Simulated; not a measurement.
Geometry relaxation, with input and output: Y2Zn30Se32 (part 1 of 2)

System: Y2Zn30Se32 (defect cell, 64 atoms in the cell).
Method: DFT, PBEsol, PAW, plane waves.

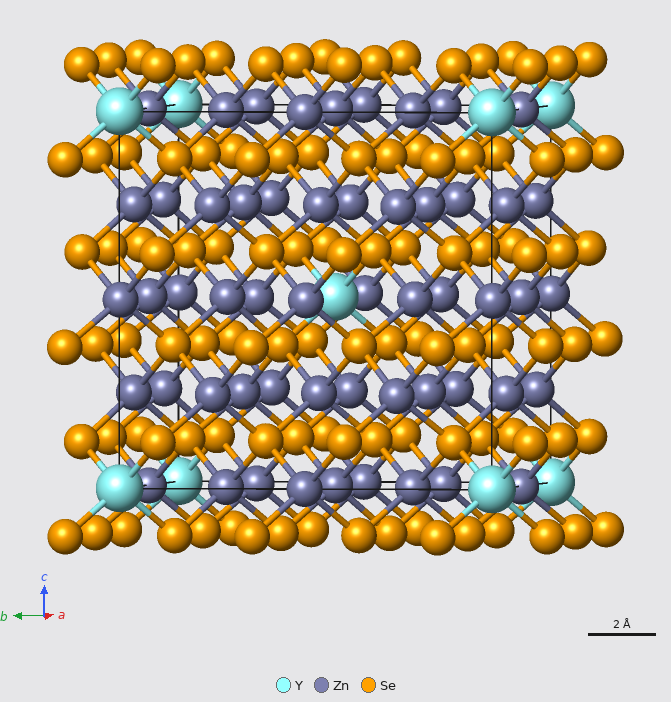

Fig. 1: The starting structure (ball-and-stick view of the cell of the calculation, seen at an oblique angle; bonded neighbours outside the cell are drawn too). An atom can appear more than once, as a periodic image. Near neighbours in the periodic cell (some may lie outside the picture): Y has 4 Se at 2.38 to 2.48 Å; Zn has 4 Se at 2.38 to 2.51 Å; Se has 1 Y at 2.38 to 2.48 Å and 3 Zn at 2.38 to 2.50 Å; Se has 4 Zn at 2.38 to 2.51 Å.

**Input file**
```yaml
crystal:
  lattice:
    - [11.266746, 0.000000, 0.000000]
    - [0.000000, 11.266746, 0.000000]
    - [0.000000, 0.000000, 11.266746]
  atoms:
    - { symbol: Y, position: [0.001792, 0.999595, 0.000796] }
    - { symbol: Y, position: [0.500199, 0.500859, 0.500698] }
    - { symbol: Zn, position: [0.002407, 0.997221, 0.500839] }
    - { symbol: Zn, position: [0.997807, 0.502315, 0.000404] }
    - { symbol: Zn, position: [0.002810, 0.499423, 0.500678] }
    - { symbol: Zn, position: [0.498918, 0.000081, 0.998735] }
    - { symbol: Zn, position: [0.500096, 0.998624, 0.500952] }
    - { symbol: Zn, position: [0.499111, 0.499666, 0.000432] }
    - { symbol: Zn, position: [0.249892, 0.251480, 0.000413] }
    - { symbol: Zn, position: [0.250740, 0.246285, 0.499543] }
    - { symbol: Zn, position: [0.250791, 0.753513, 0.000071] }
    - { symbol: Zn, position: [0.251764, 0.749723, 0.504327] }
    - { symbol: Zn, position: [0.751893, 0.248618, 0.999733] }
    - { symbol: Zn, position: [0.746593, 0.254682, 0.502859] }
    - { symbol: Zn, position: [0.749989, 0.750538, 0.999957] }
    - { symbol: Zn, position: [0.750034, 0.751598, 0.494038] }
    - { symbol: Zn, position: [0.246986, 0.000305, 0.249996] }
    - { symbol: Zn, position: [0.248480, 0.999412, 0.748985] }
    - { symbol: Zn, position: [0.249751, 0.503617, 0.249591] }
    - { symbol: Zn, position: [0.250898, 0.498856, 0.748839] }
    - { symbol: Zn, position: [0.749954, 0.998539, 0.251231] }
    - { symbol: Zn, position: [0.748165, 0.001273, 0.751993] }
    - { symbol: Zn, position: [0.748209, 0.499875, 0.247054] }
    - { symbol: Zn, position: [0.749316, 0.498181, 0.746765] }
    - { symbol: Zn, position: [0.001710, 0.255576, 0.247495] }
    - { symbol: Zn, position: [0.999316, 0.251021, 0.749541] }
    - { symbol: Zn, position: [0.003126, 0.749644, 0.249330] }
    - { symbol: Zn, position: [0.000478, 0.750644, 0.752115] }
    - { symbol: Zn, position: [0.502912, 0.250886, 0.249627] }
    - { symbol: Zn, position: [0.500151, 0.252348, 0.745570] }
    - { symbol: Zn, position: [0.500659, 0.748428, 0.248247] }
    - { symbol: Zn, position: [0.501617, 0.745141, 0.750189] }
    - { symbol: Se, position: [0.125314, 0.121368, 0.121876] }
    - { symbol: Se, position: [0.124783, 0.119728, 0.624856] }
    - { symbol: Se, position: [0.122568, 0.626050, 0.124760] }
    - { symbol: Se, position: [0.127126, 0.624832, 0.626847] }
    - { symbol: Se, position: [0.624349, 0.126905, 0.124259] }
    - { symbol: Se, position: [0.625204, 0.124446, 0.625613] }
    - { symbol: Se, position: [0.622636, 0.622994, 0.124498] }
    - { symbol: Se, position: [0.626002, 0.625389, 0.624545] }
    - { symbol: Se, position: [0.374520, 0.373251, 0.124153] }
    - { symbol: Se, position: [0.371440, 0.375566, 0.625622] }
    - { symbol: Se, position: [0.375312, 0.876037, 0.124773] }
    - { symbol: Se, position: [0.375172, 0.874477, 0.624691] }
    - { symbol: Se, position: [0.877424, 0.376507, 0.127396] }
    - { symbol: Se, position: [0.871532, 0.376395, 0.623984] }
    - { symbol: Se, position: [0.875653, 0.876673, 0.124701] }
    - { symbol: Se, position: [0.873922, 0.878852, 0.624610] }
    - { symbol: Se, position: [0.378517, 0.123850, 0.375936] }
    - { symbol: Se, position: [0.372637, 0.124094, 0.875595] }
    - { symbol: Se, position: [0.374803, 0.625839, 0.375108] }
    - { symbol: Se, position: [0.373743, 0.625393, 0.875045] }
    - { symbol: Se, position: [0.877505, 0.127229, 0.376442] }
    - { symbol: Se, position: [0.872219, 0.125018, 0.874375] }
    - { symbol: Se, position: [0.874640, 0.626409, 0.377382] }
    - { symbol: Se, position: [0.876553, 0.623685, 0.875853] }
    - { symbol: Se, position: [0.126041, 0.375837, 0.377232] }
    - { symbol: Se, position: [0.125448, 0.376381, 0.874990] }
    - { symbol: Se, position: [0.123195, 0.874675, 0.378960] }
    - { symbol: Se, position: [0.126343, 0.871492, 0.873224] }
    - { symbol: Se, position: [0.625798, 0.373869, 0.376359] }
    - { symbol: Se, position: [0.625640, 0.373653, 0.871151] }
    - { symbol: Se, position: [0.623867, 0.876930, 0.373892] }
    - { symbol: Se, position: [0.626679, 0.874798, 0.876635] }
  symmetry: { detect: false }
kpoints:
  mp_grid: { grid: [1, 1, 1], shift: [0.25, 0.25, 0.25] }
hamiltonian:
  xc: pbesol
scf:
  occupations: { method: fermi_dirac, width: 0.01 }
relax:
  f_tol: 0.03
  max_steps: 80
  escape_saddle: false
  adjacent_minimum: "off"
output:
  forces: true
  eigenvalues: true
  populations: true
  write_density: true
  write_potential: true
  elf: true
  volumetric_format: npy
```

Hardware: 1 × NVIDIA H100 80GB HBM3, 4 threads of AMD EPYC, 45 GiB of memory available, shared host.

Command:
```bash
dft run in.yaml --threads 4 --pin off --max-ram 42750MiB --runs-dir r --events-out ev --progress --plain --backend cuda --devices 0, --max-vram 37GiB
```

**Log**
```
Pseudopotentials: kind: paw
Functional definition: PBEsol
  exchange = pbesol_x
  correlation = pbesol_c
Crystal: 64 atoms, lattice volume = 1430.196 Å³
Basis set: ecut = 420 eV, 28017 PW (Γ), exchange–correlation on 160×160×160 points (8 copies of the dense FFT grid, shifted against one another)
Bands: 537, of which v1, the nominal top of the filled ones, is band 447 counted from 1 (446 counted from 0)
Symmetry: 1 space group operations
k-points: 1
Non-local potential: Y, projectors of the file, l = 0: 3, l = 1: 2, l = 2: 2, l = 3: 1
Non-local potential: Zn, projectors of the file, l = 0: 2, l = 1: 2, l = 2: 3, l = 3: 1
Non-local potential: Se, projectors of the file, l = 0: 2, l = 1: 2, l = 2: 3, l = 3: 1
PAW form: soft (Blöchl's): semilocal exchange-correlation on the pseudo side does not see the compensation charge
PAW frozen core: Y, regenerated for the run's functional, and the local potential with it (the file was generated under x = pbe(κ = 0.804, μ = 0.2195149727645171), c = pbe(β = 0.06672455060314922))
PAW frozen core: Zn, regenerated for the run's functional, and the local potential with it (the file was generated under x = pbe(κ = 0.804, μ = 0.2195149727645171), c = pbe(β = 0.06672455060314922))
PAW frozen core: Se, regenerated for the run's functional, and the local potential with it (the file was generated under x = pbe(κ = 0.804, μ = 0.2195149727645171), c = pbe(β = 0.06672455060314922))
PAW one-centre angular grid: Y, 590 points (default); XC on 64 Gauss nodes
PAW one-centre angular grid: Zn, 590 points (default); XC on 64 Gauss nodes
PAW one-centre angular grid: Se, 590 points (default); XC on 64 Gauss nodes
Initial density: superposition of atomic densities (neutral atoms: chi_scale 0, normalization atom), corrected by the library's trained network
Initial wavefunctions: pseudopotential atomic-orbital guess
Functional: x = pbesol(κ = 0.804, μ = 0.12345679012345678), c = pbesol(β = 0.046)
SCF iter   1: F=—  HF=-279632.190053 eV  |F-HF|=—  |Δ(HF+E_count)|=         —  Δρ=4.60e-3  dr2=3.07e-1  ethr=1.77e-3  ⟨swp⟩=6.0  Hψ=2091  notcnv=0  defer=5
preconditioner: auto → Resta (q_TF=auto, 2.523 Å⁻¹)  ε∞=5.5  [insulator: Δε(μ)=0.272 eV  Ē_g=11.062 eV  σ=0.010 eV  W_gap=1.00  n_scr=388 (ndim 8)  ℏωp=23.4 eV  f_vac=0.103  D(μ)=0.00/eV (n_scr^D=0)  ε∞_Penn≈5.5]
SCF iter   2: F=—  HF=-279632.114617 eV  |F-HF|=—  |Δ(HF+E_count)|=   7.54e-2  Δρ=1.74e-3  dr2=7.47e-2  ethr=3.44e-5  ⟨swp⟩=2.0  Hψ=876  notcnv=0  defer=79
SCF iter   3: F=—  HF=-279632.107378 eV  |F-HF|=—  |Δ(HF+E_count)|=   7.24e-3  Δρ=1.43e-3  dr2=2.47e-2  ethr=8.35e-6  ⟨swp⟩=2.0  Hψ=746  notcnv=0  defer=79
SCF iter   4: F=—  HF=-279632.104188 eV  |F-HF|=—  |Δ(HF+E_count)|=   3.19e-3  Δρ=4.09e-4  dr2=3.04e-3  ethr=2.77e-6  ⟨swp⟩=2.0  Hψ=716  notcnv=0  defer=79
SCF iter   5: F=—  HF=-279632.104268 eV  |F-HF|=—  |Δ(HF+E_count)|=   7.98e-5  Δρ=1.72e-4  dr2=5.04e-4  ethr=3.40e-7  ⟨swp⟩=2.0  Hψ=736  notcnv=0  defer=79
SCF iter   6: F=—  HF=-279632.104743 eV  |F-HF|=—  |Δ(HF+E_count)|=   4.74e-4  Δρ=4.06e-5  dr2=2.24e-5  ethr=5.64e-8  ⟨swp⟩=2.0  Hψ=737  notcnv=0  defer=79
SCF iter   7: F=-279632.104754 eV  HF=-279632.104766 eV  |F-HF|=1.20e-5  |Δ(HF+E_count)|=   2.38e-5  Δρ=2.94e-5  dr2=8.45e-6  ethr=2.50e-9  ⟨swp⟩=18.0  Hψ=6875  notcnv=0
SCF 1 converged in 7 iterations: F = -279632.104754 eV  dr2 = 8.45e-6
  greatest PAW one-centre occupation: 1.000 electrons in one spin orbital (limit 2), on the Se atom at site 32 (counted from 0), in its partial waves of l = 2
relax step   1: F+E_penalty+E_count = -279632.10475437 eV  Δ(F+E_penalty+E_count) = +0.000e0 eV  max|allowed force component| = 2.562e0 eV/Å  Δτ_max = 0.0000 Å  (7 SCF iters, dr2 threshold 2.25e-5 eV, accepted)
Initial density: handed on by an earlier stage of this run
Initial wavefunctions: those handed on with the density
iter 1 solved again at ethr=1.02e-4 eV; its pass at ethr=3.10e-3 eV (dr2=9.14e-1 eV) is discarded
SCF iter   1: F=—  HF=-279635.194559 eV  |F-HF|=—  |Δ(HF+E_count)|=         —  Δρ=8.05e-3  dr2=9.13e-1  ethr=1.02e-4  ⟨swp⟩=1.0  Hψ=1779  notcnv=0  defer=79
preconditioner: auto → Resta (q_TF=auto, 2.523 Å⁻¹)  ε∞=5.5  [insulator: Δε(μ)=0.320 eV  Ē_g=11.110 eV  σ=0.010 eV  W_gap=1.00  n_scr=388 (ndim 8)  ℏωp=23.4 eV  f_vac=0.090  D(μ)=0.00/eV (n_scr^D=0)  ε∞_Penn≈5.5]
SCF iter   2: F=—  HF=-279634.936181 eV  |F-HF|=—  |Δ(HF+E_count)|=   2.58e-1  Δρ=3.83e-3  dr2=1.95e-1  ethr=1.02e-4  ⟨swp⟩=3.0  Hψ=764  notcnv=0  defer=79
SCF iter   3: F=—  HF=-279634.874726 eV  |F-HF|=—  |Δ(HF+E_count)|=   6.15e-2  Δρ=5.14e-4  dr2=3.38e-3  ethr=2.18e-5  ⟨swp⟩=3.0  Hψ=927  notcnv=0  defer=79
SCF iter   4: F=—  HF=-279634.877135 eV  |F-HF|=—  |Δ(HF+E_count)|=   2.41e-3  Δρ=5.00e-4  dr2=2.26e-3  ethr=3.78e-7  ⟨swp⟩=2.0  Hψ=995  notcnv=0  defer=79
SCF iter   5: F=—  HF=-279634.876011 eV  |F-HF|=—  |Δ(HF+E_count)|=   1.12e-3  Δρ=1.18e-4  dr2=2.29e-4  ethr=2.53e-7  ⟨swp⟩=2.0  Hψ=715  notcnv=0  defer=79
SCF iter   6: F=-279634.875982 eV  HF=-279634.875980 eV  |F-HF|=1.24e-6  |Δ(HF+E_count)|=   3.06e-5  Δρ=3.72e-5  dr2=4.04e-5  ethr=1.12e-8  ⟨swp⟩=18.0  Hψ=6692  notcnv=0
SCF 2 converged in 6 iterations: F = -279634.875982 eV  dr2 = 4.04e-5
relax step   2: F+E_penalty+E_count = -279634.87598174 eV  Δ(F+E_penalty+E_count) = -2.771e0 eV  max|allowed force component| = 4.957e-1 eV/Å  Δτ_max = 0.1979 Å  (6 SCF iters, dr2 threshold 1.00e-4 eV, accepted)
SCF iter   1: F=—  HF=-279635.396270 eV  |F-HF|=—  |Δ(HF+E_count)|=         —  Δρ=7.15e-3  dr2=5.29e-1  ethr=7.72e-4  ⟨swp⟩=4.0  Hψ=1114  notcnv=0  defer=69
preconditioner: auto → Resta (q_TF=auto, 2.523 Å⁻¹)  ε∞=5.5  [insulator: Δε(μ)=0.296 eV  Ē_g=11.091 eV  σ=0.010 eV  W_gap=1.00  n_scr=388 (ndim 8)  ℏωp=23.4 eV  f_vac=0.089  D(μ)=0.00/eV (n_scr^D=0)  ε∞_Penn≈5.5]
SCF iter   2: F=—  HF=-279635.238991 eV  |F-HF|=—  |Δ(HF+E_count)|=   1.57e-1  Δρ=3.37e-3  dr2=1.04e-1  ethr=5.91e-5  ⟨swp⟩=3.0  Hψ=677  notcnv=0  defer=79
SCF iter   7: F=-279635.208593 eV  HF=-279635.208595 eV  |F-HF|=2.46e-6  |Δ(HF+E_count)|=   2.56e-6  Δρ=1.90e-5  dr2=6.19e-6  ethr=1.72e-9  ⟨swp⟩=18.0  Hψ=6262  notcnv=0
SCF 3 converged in 7 iterations: F = -279635.208593 eV  dr2 = 6.19e-6
  greatest PAW one-centre occupation: 1.000 electrons in one spin orbital (limit 2), on the Se atom at site 36 (counted from 0), in its partial waves of l = 2
relax step   3: F+E_penalty+E_count = -279635.20859260 eV  Δ(F+E_penalty+E_count) = -3.326e-1 eV  max|allowed force component| = 4.108e-1 eV/Å  Δτ_max = 0.1201 Å  (7 SCF iters, dr2 threshold 1.54e-5 eV, accepted)
SCF iter   1: F=—  HF=-279635.283828 eV  |F-HF|=—  |Δ(HF+E_count)|=         —  Δρ=2.47e-3  dr2=8.47e-2  ethr=7.13e-5  ⟨swp⟩=5.0  Hψ=1045  notcnv=0  defer=79
preconditioner: auto → Resta (q_TF=auto, 2.523 Å⁻¹)  ε∞=5.7  [insulator: Δε(μ)=0.190 eV  Ē_g=10.723 eV  σ=0.010 eV  W_gap=1.00  n_scr=388 (ndim 8)  ℏωp=23.2 eV  f_vac=0.090  D(μ)=0.03/eV (n_scr^D=0)  ε∞_Penn≈5.7]
SCF iter   2: F=—  HF=-279635.261354 eV  |F-HF|=—  |Δ(HF+E_count)|=   2.25e-2  Δρ=1.18e-3  dr2=1.66e-2  ethr=9.48e-6  ⟨swp⟩=3.0  Hψ=930  notcnv=0  defer=79
SCF iter   3: F=—  HF=-279635.257874 eV  |F-HF|=—  |Δ(HF+E_count)|=   3.48e-3  Δρ=1.73e-4  dr2=3.75e-4  ethr=1.86e-6  ⟨swp⟩=3.0  Hψ=816  notcnv=0  defer=79
SCF iter   4: F=—  HF=-279635.258261 eV  |F-HF|=—  |Δ(HF+E_count)|=   3.87e-4  Δρ=1.18e-4  dr2=1.43e-4  ethr=4.19e-8  ⟨swp⟩=2.0  Hψ=902  notcnv=0  defer=79
SCF iter   5: F=—  HF=-279635.258215 eV  |F-HF|=—  |Δ(HF+E_count)|=   4.54e-5  Δρ=4.82e-5  dr2=2.57e-5  ethr=1.60e-8  ⟨swp⟩=2.0  Hψ=775  notcnv=0  defer=79
SCF iter   6: F=-279635.258206 eV  HF=-279635.258206 eV  |F-HF|=6.11e-7  |Δ(HF+E_count)|=   9.68e-6  Δρ=1.25e-5  dr2=3.84e-6  ethr=1.18e-9  ⟨swp⟩=18.0  Hψ=6149  notcnv=0
SCF 4 converged in 6 iterations: F = -279635.258206 eV  dr2 = 3.84e-6
  greatest PAW one-centre occupation: 1.000 electrons in one spin orbital (limit 2), on the Se atom at site 35 (counted from 0), in its partial waves of l = 2
relax step   4: F+E_penalty+E_count = -279635.25820641 eV  Δ(F+E_penalty+E_count) = -4.961e-2 eV  max|allowed force component| = 5.216e-2 eV/Å  Δτ_max = 0.0597 Å  (6 SCF iters, dr2 threshold 1.05e-5 eV, accepted)
SCF iter   1: F=—  HF=-279635.260076 eV  |F-HF|=—  |Δ(HF+E_count)|=         —  Δρ=4.61e-4  dr2=2.63e-3  ethr=3.42e-6  ⟨swp⟩=3.0  Hψ=932  notcnv=0  defer=79
preconditioner: auto → Resta (q_TF=auto, 2.523 Å⁻¹)  ε∞=5.5  [insulator: Δε(μ)=0.239 eV  Ē_g=11.072 eV  σ=0.010 eV  W_gap=1.00  n_scr=388 (ndim 8)  ℏωp=23.4 eV  f_vac=0.089  D(μ)=0.00/eV (n_scr^D=0)  ε∞_Penn≈5.5]
SCF iter   2: F=—  HF=-279635.259364 eV  |F-HF|=—  |Δ(HF+E_count)|=   7.12e-4  Δρ=2.16e-4  dr2=4.64e-4  ethr=2.94e-7  ⟨swp⟩=2.0  Hψ=638  notcnv=0  defer=79
SCF iter   3: F=—  HF=-279635.259253 eV  |F-HF|=—  |Δ(HF+E_count)|=   1.11e-4  Δρ=3.78e-5  dr2=1.47e-5  ethr=5.19e-8  ⟨swp⟩=2.0  Hψ=835  notcnv=0  defer=79
SCF iter   4: F=—  HF=-279635.260756 eV  |F-HF|=—  |Δ(HF+E_count)|=   1.50e-3  Δρ=2.93e-5  dr2=7.98e-6  ethr=1.64e-9  ⟨swp⟩=2.0  Hψ=805  notcnv=0  defer=79
SCF iter   5: F=—  HF=-279635.260753 eV  |F-HF|=—  |Δ(HF+E_count)|=   3.42e-6  Δρ=5.84e-6  dr2=5.72e-7  ethr=8.92e-10  ⟨swp⟩=2.0  Hψ=705  notcnv=0  defer=79
SCF iter   6: F=—  HF=-279635.260753 eV  |F-HF|=—  |Δ(HF+E_count)|=   1.79e-8  Δρ=2.09e-6  dr2=1.01e-7  ethr=1.12e-11  ⟨swp⟩=17.0  Hψ=6761  notcnv=0
SCF iter   7: F=-279635.260753 eV  HF=-279635.260753 eV  |F-HF|=5.41e-9  |Δ(HF+E_count)|=   1.01e-8  Δρ=8.82e-7  dr2=2.05e-8  ethr=1.12e-11  ⟨swp⟩=11.0  Hψ=4619  notcnv=0
SCF 5 converged in 7 iterations: F = -279635.260753 eV  dr2 = 2.05e-8
relax step   5: F+E_penalty+E_count = -279635.26075295 eV  Δ(F+E_penalty+E_count) = -2.547e-3 eV  max|allowed force component| = 1.154e-2 eV/Å  Δτ_max = 0.0074 Å  (7 SCF iters, accepted)
```

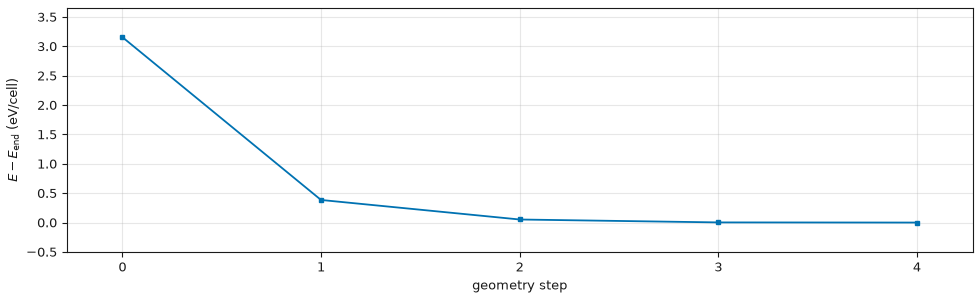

Fig. 2: Progress of the relaxation, step by step (the first geometry is step 0 here and step 1 in the log).

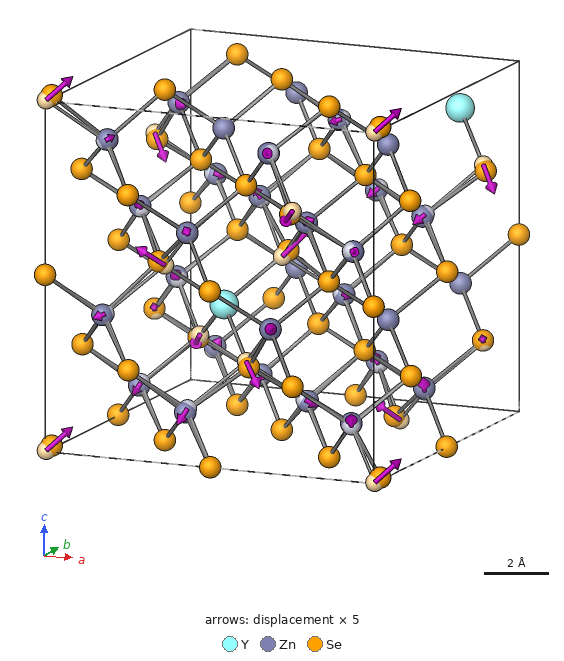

Fig. 3: Start (faint) and end (solid) with the displacements as pink arrows, magnified 5 times (ball-and-stick view of the cell of the calculation (origin shifted), seen slightly off an axis). After 4 geometry steps the energy has fallen by 3.156 eV per cell of the calculation. Largest force component: 2.6 eV/Å at the start, 0.012 eV/Å at the end. Se33 moves most: 0.28 Å. By element the largest moves are Se 0.28 Å, Zn 0.14 Å, Y 0.03 Å. The cell stays as it was. Distances before and after: Y1–Se33 2.383 → 2.677 Å, Y1–Se47 2.426 → 2.682 Å, Y2–Se51 2.446 → 2.684 Å, Y1–Se54 2.481 → 2.684 Å. Among the angles that change: Zn9–Se33–Zn25 105.9° → 113.8°, Se37–Zn29–Se61 110.6° → 103.2°, Se35–Zn19–Se51 110.9° → 103.7°. (Atoms are counted from 1 in the order of the input.)

Cost: the PBEsol relaxation behind this (64 atoms in its input) took 11 s of wall time on one NVIDIA H100 GPU, with 4 threads of AMD EPYC 7R13. The machine was shared, so the time is rough. The program was a development build.
